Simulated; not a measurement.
# λ, α²F and ρ(T) of LiMg in the Bh ordering

Wanted: the electron–phonon coupling λ, α²F(ω) and the phonon-limited resistivity of LiMg in the Bh ordering, on meshes from cheap to dear.

Program: an electronic-structure code. Level of theory: DFT PBEsol, scalar-relativistic, plane waves, PAW, in the first sound run; inputs show where later runs differ. Results are calculated unless marked as measured.

The structure was built from a prototype and need not be the compound's stable phase.

## (1) The starting structure

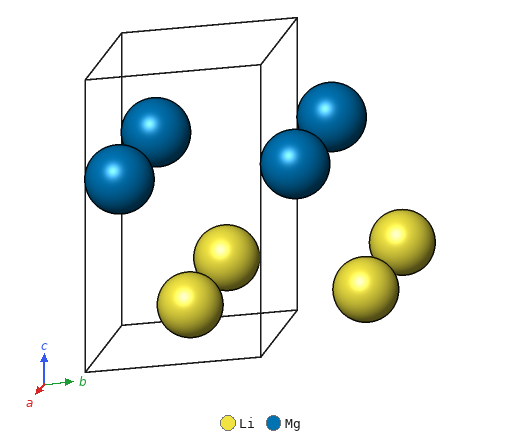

The cell as given, slightly off an axis (lithium yellow, magnesium blue). 2×2×1 cells are drawn.

## (2) Relaxation

The structure is brought to rest under this functional.

input.yaml

```yaml
crystal:
  lattice:
    - [3.15737, 0.0, 0.0]
    - [-1.57869, 2.73437, 0.0]
    - [0.0, 0.0, 5.15599]
  atoms:
    - { symbol: Li, position: [0.33333333, 0.66666667, 0.25] }
    - { symbol: Mg, position: [0.66666667, 0.33333333, 0.75] }
kpoints:
  mp_grid: { grid: [12, 12, 6] }
hamiltonian:
  xc: pbesol
scf:
  occupations: { method: gaussian, width: 0.1 }
output:
  forces: true
  stress: true
  eigenvalues: true
relax:
  adjacent_minimum: "off"
  f_tol: 0.005
  max_steps: 80
  cell: { stress_tol: 0.05 }
```

Command:

```bash
$ dft run input.yaml --threads 4 --pin off --max-ram 8192MiB --backend cpu --events-out ev --progress --plain --runs-dir out
```

Numbers of over 12 decimals in the logs are rounded to 6 here.

Output:

```text
Engine: dft, aarch64-unknown-linux-gnu
Pseudopotentials: kind: paw
Pseudopotential: Li, paw, valence charge 3, recommended cutoff 420 eV (normal), Li.paw
Pseudopotential: Mg, paw, valence charge 10, recommended cutoff 420 eV (normal), Mg.paw
Functional definition: PBEsol
  exchange = pbesol_x
  correlation = pbesol_c
Crystal: 2 atoms, lattice volume = 44.514 Å³
Basis set: ecut = 420 eV, 869 PW (Γ), exchange–correlation on 48×48×72 points (8 copies of the dense FFT grid, shifted against one another)
Bands: 11, of which v1, the nominal top of the filled ones, is band 7 counted from 1 (6 counted from 0)
Symmetry: 12 space group operations
Space group: P-6m2 (ITA 187), of the structure as read, at distance tolerance 3.5e-5 Å
k-points: 76 of 864 (time reversal used)
Non-local potential: Li, projectors of the file, l = 0: 3, l = 1: 2, l = 2: 1
Non-local potential: Mg, projectors of the file, l = 0: 3, l = 1: 2, l = 2: 1
PAW form: soft (Blöchl's): semilocal exchange-correlation on the pseudo side does not see the compensation charge
PAW frozen core: Mg, regenerated for the run's functional, and the local potential with it (the file was generated under x = pbe(κ = 0.804, μ = 0.219515), c = pbe(β = 0.066725))
PAW one-centre angular grid: Li, 110 points (default); XC on 64 Gauss nodes
PAW one-centre angular grid: Mg, 110 points (default); XC on 64 Gauss nodes
Initial density: superposition of atomic densities (neutral atoms: chi_scale 0, normalization atom), corrected by the library's trained network
Initial wavefunctions: pseudopotential atomic-orbital guess
Functional: x = pbesol(κ = 0.804, μ = 0.123457), c = pbesol(β = 0.046)
SCF iter   1: F=—  HF=-2115.097606 eV  |F-HF|=—  |Δ(HF+E_count)|=         —  Δρ=1.66e-3  dr2=9.76e-4  ethr=1.77e-3  ⟨swp⟩=5.0  Hψ=4899  notcnv=0
preconditioner: auto → none  [metal: Δε(μ)=0.012 eV  Ē_g=7.115 eV  σ=0.100 eV  W_gap=0.07  n_scr=2 (ndim 8)  ℏωp=9.6 eV  f_vac=0.000  D(μ)=1.24/eV (n_scr^D=2)  sad-step TF]
SCF iter   2: F=—  HF=-2115.096432 eV  |F-HF|=—  |Δ(HF+E_count)|=   1.17e-3  Δρ=8.18e-4  dr2=2.62e-4  ethr=7.51e-6  ⟨swp⟩=2.0  Hψ=1591  notcnv=0
SCF iter   3: F=—  HF=-2115.096234 eV  |F-HF|=—  |Δ(HF+E_count)|=   1.98e-4  Δρ=1.60e-4  dr2=7.45e-6  ethr=2.02e-6  ⟨swp⟩=2.0  Hψ=1278  notcnv=0
SCF iter   4: F=—  HF=-2115.096225 eV  |F-HF|=—  |Δ(HF+E_count)|=   9.46e-6  Δρ=7.43e-5  dr2=8.56e-6  ethr=5.73e-8  ⟨swp⟩=2.0  Hψ=1313  notcnv=0
SCF iter   5: F=—  HF=-2115.096222 eV  |F-HF|=—  |Δ(HF+E_count)|=   2.81e-6  Δρ=1.63e-5  dr2=3.05e-7  ethr=5.73e-8  ⟨swp⟩=1.7  Hψ=910  notcnv=0
SCF iter   6: F=-2115.096222 eV  HF=-2115.096222 eV  |F-HF|=1.25e-8  |Δ(HF+E_count)|=   3.73e-8  Δρ=5.56e-6  dr2=9.40e-9  ethr=7.69e-10  ⟨swp⟩=5.8  Hψ=3568  notcnv=0
SCF 1 converged in 6 iterations: F = -2115.096222 eV  dr2 = 9.40e-9
  greatest PAW one-centre occupation: 1.000 electrons in one spin orbital (limit 2), on the Mg atom at site 1 (counted from 0), in its partial waves of l = 0
relax step   1: F+E_penalty+E_count = -2115.09622167 eV  Δ(F+E_penalty+E_count) = +0.000e0 eV  max|allowed force component| = 3.469e-18 eV/Å  Δτ_max = 0.0000 Å  P = -1.262 GPa  Ω = 44.514 Å³  (6 SCF iters, dr2 threshold 1.00e-7 eV, accepted)
Crystal: 2 atoms, lattice volume = 42.645 Å³
Basis set: ecut = 420 eV, 833 PW (Γ), exchange–correlation on 48×48×72 points (8 copies of the dense FFT grid, shifted against one another)
Initial density: handed on by an earlier stage of this run
Initial wavefunctions: those handed on with the density
iter 1 solved again at ethr=9.24e-6 eV; its pass at ethr=3.10e-3 eV (dr2=1.20e-3 eV) is discarded
SCF iter   1: F=—  HF=-2115.106137 eV  |F-HF|=—  |Δ(HF+E_count)|=         —  Δρ=7.41e-4  dr2=1.21e-3  ethr=9.24e-6  ⟨swp⟩=1.0  Hψ=7107  notcnv=0
preconditioner: auto → none  [metal: Δε(μ)=0.028 eV  Ē_g=7.295 eV  σ=0.100 eV  W_gap=0.16  n_scr=2 (ndim 8)  ℏωp=9.8 eV  f_vac=0.000  D(μ)=1.32/eV (n_scr^D=8)]
SCF iter   2: F=—  HF=-2115.105766 eV  |F-HF|=—  |Δ(HF+E_count)|=   3.71e-4  Δρ=2.88e-4  dr2=1.27e-4  ethr=9.24e-6  ⟨swp⟩=1.6  Hψ=893  notcnv=0
SCF iter   3: F=—  HF=-2115.105713 eV  |F-HF|=—  |Δ(HF+E_count)|=   5.32e-5  Δρ=1.05e-4  dr2=6.46e-6  ethr=9.81e-7  ⟨swp⟩=1.5  Hψ=880  notcnv=0
SCF iter   4: F=-2115.105706 eV  HF=-2115.105706 eV  |F-HF|=6.34e-9  |Δ(HF+E_count)|=   6.97e-6  Δρ=4.16e-6  dr2=1.72e-8  ethr=1.54e-9  ⟨swp⟩=4.0  Hψ=4078  notcnv=0
SCF 2 converged in 4 iterations: F = -2115.105706 eV  dr2 = 1.72e-8
relax step   2: F+E_penalty+E_count = -2115.10570619 eV  Δ(F+E_penalty+E_count) = -9.485e-3 eV  max|allowed force component| = 1.735e-17 eV/Å  Δτ_max = 0.0000 Å  P = -0.325 GPa  Ω = 42.645 Å³  energy of the carried Pulay correction = +3.244e-5 eV  (4 SCF iters, dr2 threshold 2.00e-7 eV, accepted)
Crystal: 2 atoms, lattice volume = 42.041 Å³
iter 1 solved again at ethr=9.79e-7 eV; its pass at ethr=3.10e-3 eV (dr2=1.27e-4 eV) is discarded
SCF iter   1: F=—  HF=-2115.106345 eV  |F-HF|=—  |Δ(HF+E_count)|=         —  Δρ=2.45e-4  dr2=1.25e-4  ethr=9.79e-7  ⟨swp⟩=2.4  Hψ=6884  notcnv=0
preconditioner: auto → none  [metal: Δε(μ)=0.034 eV  Ē_g=7.361 eV  σ=0.100 eV  W_gap=0.19  n_scr=2 (ndim 8)  ℏωp=9.9 eV  f_vac=0.000  D(μ)=1.32/eV (n_scr^D=8)]
SCF iter   2: F=—  HF=-2115.106293 eV  |F-HF|=—  |Δ(HF+E_count)|=   5.22e-5  Δρ=9.38e-5  dr2=1.30e-5  ethr=9.65e-7  ⟨swp⟩=1.6  Hψ=895  notcnv=0
SCF iter   3: F=—  HF=-2115.106289 eV  |F-HF|=—  |Δ(HF+E_count)|=   4.37e-6  Δρ=3.57e-5  dr2=7.39e-7  ethr=1.00e-7  ⟨swp⟩=1.5  Hψ=883  notcnv=0
SCF iter   4: F=-2115.106288 eV  HF=-2115.106288 eV  |F-HF|=4.87e-9  |Δ(HF+E_count)|=   8.45e-7  Δρ=3.64e-6  dr2=2.26e-9  ethr=1.54e-9  ⟨swp⟩=5.3  Hψ=4117  notcnv=0
SCF 3 converged in 4 iterations: F = -2115.106288 eV  dr2 = 2.26e-9
relax step   3: F+E_penalty+E_count = -2115.10628794 eV  Δ(F+E_penalty+E_count) = -5.817e-4 eV  max|allowed force component| = 5.782e-18 eV/Å  Δτ_max = 0.0000 Å  P = +0.024 GPa  Ω = 42.041 Å³  energy of the carried Pulay correction = +4.316e-5 eV  (4 SCF iters, dr2 threshold 2.00e-7 eV, accepted)
Initial wavefunctions: pseudopotential atomic-orbital guess (no wavefunctions were taken with the density)
iter 1 solved again at ethr=1.25e-7 eV; its pass at ethr=3.10e-3 eV (dr2=1.63e-5 eV) is discarded
SCF iter   1: F=—  HF=-2115.106250 eV  |F-HF|=—  |Δ(HF+E_count)|=         —  Δρ=1.42e-5  dr2=1.64e-8  ethr=1.25e-7  ⟨swp⟩=2.8  Hψ=6928  notcnv=0
preconditioner: auto → none  [metal: Δε(μ)=0.031 eV  Ē_g=7.363 eV  σ=0.100 eV  W_gap=0.17  n_scr=2 (ndim 8)  ℏωp=9.9 eV  f_vac=0.000  D(μ)=1.32/eV (n_scr^D=8)]
SCF iter   2: F=—  HF=-2115.106238 eV  |F-HF|=—  |Δ(HF+E_count)|=   1.17e-5  Δρ=6.16e-6  dr2=2.91e-9  ethr=1.26e-10  ⟨swp⟩=2.0  Hψ=1337  notcnv=0
SCF iter   3: F=—  HF=-2115.106238 eV  |F-HF|=—  |Δ(HF+E_count)|=   4.35e-9  Δρ=1.12e-6  dr2=6.77e-10  ethr=2.24e-11  ⟨swp⟩=2.0  Hψ=1292  notcnv=0
SCF iter   4: F=—  HF=-2115.106238 eV  |F-HF|=—  |Δ(HF+E_count)|=  6.82e-12  Δρ=4.04e-7  dr2=6.43e-11  ethr=5.21e-12  ⟨swp⟩=1.6  Hψ=888  notcnv=0
SCF iter   5: F=-2115.106238 eV  HF=-2115.106238 eV  |F-HF|=4.55e-13  |Δ(HF+E_count)|=  1.14e-11  Δρ=1.11e-7  dr2=3.71e-12  ethr=1.00e-12  ⟨swp⟩=5.3  Hψ=2907  notcnv=0
SCF 4 converged in 5 iterations: F = -2115.106238 eV  dr2 = 3.71e-12
relax step   4: F+E_penalty+E_count = -2115.10623835 eV  Δ(F+E_penalty+E_count) = +4.959e-5 eV  max|allowed force component| = 8.095e-18 eV/Å  Δτ_max = 0.0000 Å  P = +0.025 GPa  Ω = 42.041 Å³  stress off target by 4.60e-2 GPa  SCF on the basis re-selected at this cell (its energy is not comparable with the rows above)  (5 SCF iters)
basis re-selected at this cell: Δ(F+E_penalty+E_count) = +4.959e-5 eV, ΔP = +0.001 GPa vs the last step (what re-selecting the basis moved, of the pressure what is left beyond the Pulay correction that the steps carried, after the strain that the cell walked since its last selection, with what the two solves' SCF thresholds leave and, on support functions, any second-order correction that the steps lacked; it is no m [...]
SCF converged after 5 iterations
Free energy (F): -2115.106238 eV
Harris-Foulkes:  -2115.106238 eV  (|F-HF|=4.55e-13)
Internal energy: -2115.099661 eV  (E = F + TS)
E sigma→0 (E₀):  -2115.102950 eV
Entropy (-TS):   -0.006577 eV (-3.289 meV/atom)
Fermi energy:    3.503239 eV
--- Per-component energies (eV) ---
  E_band       = -458.106403
  E_kinetic    = 96.158369
  E_local      = -1926.004545  (includes V_loc(G=0)·N_el)
  E_nonlocal   = 63.250533
  E_hartree    = 698.181600
  E_xc         = -38.097096
  E_vxc        = -49.382321  (∫ρ·V_xc dr)
  E_paw        = -300.855456  (= ΣΔE_a)
  E_vpaw       = -38.491695  (= ΣTr[D̂ρ^β])
  E_aug_tail   = 0.000014  (compensation charges beyond the density's cutoff)
  E_ewald      = -707.791943
  E_core_change = 0.058862  (= ΣΔE_core)
  E_smearing   = -0.006577  (= −TS)
  E_closure    = -0.000000  (closes the sum)
  Σ components = -2115.106238   (vs F -2115.106238, Δ=0.00e0)
--- Forces (eV/Å), atoms counted from 1 ---
  atom   1  Li    -0.00000000     0.00000000     0.00000000
  atom   2  Mg     0.00000000    -0.00000000    -0.00000000
  max |Σ_I F_I| component: 2.31e-18 eV/Å
--- Stress (GPa, compression-positive) ---
        0.014631       0.000000       0.000000
        0.000000       0.014631       0.000000
        0.000000       0.000000       0.045962
  P = ⅓ Tr σ = 0.0251 GPa (0.251 kbar)
--- Band table (eV; the first three rows and the last of 76) ---
  k-point 0: bands = [... 3 lower, -38.9029, -38.9029, -2.2037, 2.6834, 4.6673, 15.1412, 15.1412, 16.9294]
  k-point 1: bands = [... 3 lower, -38.9029, -38.9029, -2.1075, 1.9042, 5.7710, 15.2840, 15.2840, 15.7736]
  k-point 2: bands = [... 3 lower, -38.9029, -38.9029, -1.8700, 0.9381, 7.7333, 13.0496, 15.6994, 15.6994]
  k-point 75: bands = [... 3 lower, -38.9265, -38.9237, 4.2628, 4.7936, 5.2108, 5.6887, 6.2776, 8.3431]
--- Relaxed structure (3 steps of the walk, 3 accepted, 1 SCFs on fresh bases) ---
  F+E_penalty+E_count = -2115.10623835 eV   max|allowed force component| = 8.095e-18 eV/Å   (the final SCF, on the basis selected at the relaxed cell)
  cell:  # Å, volume = 42.0412 Å³
    - [3.103462, 2.8374599959996083e-6, 0]
    - [-1.551733, 2.687676, 0]
    - [0, 0, 5.040240]
  atoms:
    - { symbol: Li, position: [0.333333, 0.666667, 0.250000] }
    - { symbol: Mg, position: [0.666667, 0.333333, 0.750000] }
```

The job ended after 3.5 s (4 threads of Arm Neoverse V2, shared host; peak memory 0.35 GiB; 13 s of CPU time).

Relaxation path:

```csv
step,energy less that of the first step (eV),largest force component (eV/Å),pressure (GPa),volume (Å³)
1,0.0000,0.0000,-1.26,44.51
2,-0.0095,0.0000,-0.32,42.65
3,-0.0101,0.0000,0.02,42.04
4*,-0.0100,0.0000,0.03,42.04
```

Relaxation steps marked * repeat the geometry before them on a plane-wave basis chosen anew for their cell, so energy and pressure can jump there.

The run keeps the 12 symmetry operations that it works with, so distortions that break them were not tested.

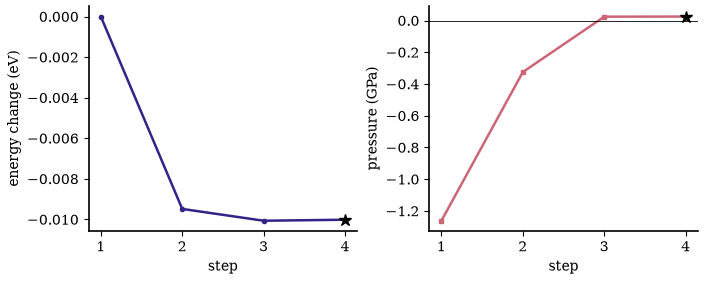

Energy and pressure along the relaxation. Stars mark steps on a basis chosen anew.

```
conventional cell, symmetrised  before  after  change
                         a (Å)   3.157  3.103  -1.7 %
                         b (Å)   3.157  3.103  -1.7 %
                         c (Å)   5.156  5.040  -2.2 %
              volume (Å³/atom)   22.26  21.02  -5.6 %
```

The relaxed structure:

```xyz
2
Lattice="3.1035 0.0000 0.0000 -1.5517 2.6877 0.0000 0.0000 0.0000 5.0402" Properties=species:S:1:pos:R:3 pbc="T T T"
Li    0.0000    1.7918    1.2601
Mg    1.5517    0.8959    3.7802
```

Numbers from this step:

| Property | Result |
| --- | --- |
| pressure | 0.02507 GPa |
| volume per atom | 21.02 Å³ |
| metallic on mesh | yes |
| gap on the k-mesh | 0 eV |

The largest force is now zero by symmetry and the largest stress component 0.046 GPa.

## (3) Relaxing tightly for phonons

No force is left; the cell is relaxed once more with another smearing and tight thresholds.

input.yaml, the sections that differ from step 2:

```yaml
crystal:
  lattice:
    - [3.1034620127, 2.8375e-06, 0.0]
    - [-1.5517334637, 2.6876755239, 0.0]
    - [0.0, 0.0, 5.0402399358]
  atoms:
    - { symbol: Li, position: [0.3333333333, 0.6666666667, 0.25] }
    - { symbol: Mg, position: [0.6666666667, 0.3333333333, 0.75] }
scf:
  occupations: { method: methfessel_paxton, width: 0.2 }
relax:
  adjacent_minimum: "off"
  f_tol: 0.001
  max_steps: 60
  cell: { stress_tol: 0.01 }
# kpoints, hamiltonian, output: as in step 2
```

Output:

```text
[the first part of the log is left out]
  E_xc         = -38.093314
  E_vxc        = -49.377299  (∫ρ·V_xc dr)
  E_paw        = -300.856936  (= ΣΔE_a)
  E_vpaw       = -38.495016  (= ΣTr[D̂ρ^β])
  E_aug_tail   = 0.000014  (compensation charges beyond the density's cutoff)
  E_ewald      = -707.685931
  E_core_change = 0.058862  (= ΣΔE_core)
  E_smearing   = -0.002735  (= −TS)
  E_closure    = -0.000000  (closes the sum)
  Σ components = -2115.104283   (vs F -2115.104283, Δ=0.00e0)
[...]
--- Stress (GPa, compression-positive) ---
        0.008992      -0.000000       0.000000
       -0.000000       0.008992       0.000000
        0.000000       0.000000      -0.004603
  P = ⅓ Tr σ = 0.0045 GPa (0.045 kbar)
--- Band table (eV; the first three rows and the last of 76) ---
[...]
--- Relaxed structure (2 steps of the walk, 2 accepted, 1 SCFs on fresh bases) ---
[...]
cell:  # Å, volume = 42.0692 Å³
    - [3.104537, 2.8384847577248617e-6, 0.0]
    - [-1.552271, 2.688607, 0.0]
    - [0.0, 0.0, 5.040105]
  atoms:
    - { symbol: Li, position: [0.333333, 0.666667, 0.250000] }
    - { symbol: Mg, position: [0.666667, 0.333333, 0.750000] }
```

Elapsed: 2.6 s, on 4 threads; peak memory 0.34 GiB; 9.3 s of CPU time.

Little changed from the start: no atom moved by 0.005 Å and no cell edge by 0.1 %.

Numbers from this step:

```yaml
pressure: 0.004461 GPa
volume_per_atom: 21.03 Å³
```

The largest force is now zero by symmetry and the largest stress component 0.0090 GPa, small enough for phonons.

(Part 1 of 4 ends here.)

[Logs are printed without paths, hosts, clocks, repeated set-up lines and the standing remarks that a program may print on its own settings, such as how far it seeks lower states.]

[Hosts, paths, dates, database ids (printed as entryN), source tags and the programs' standing remarks are cut or masked in the printed files.]
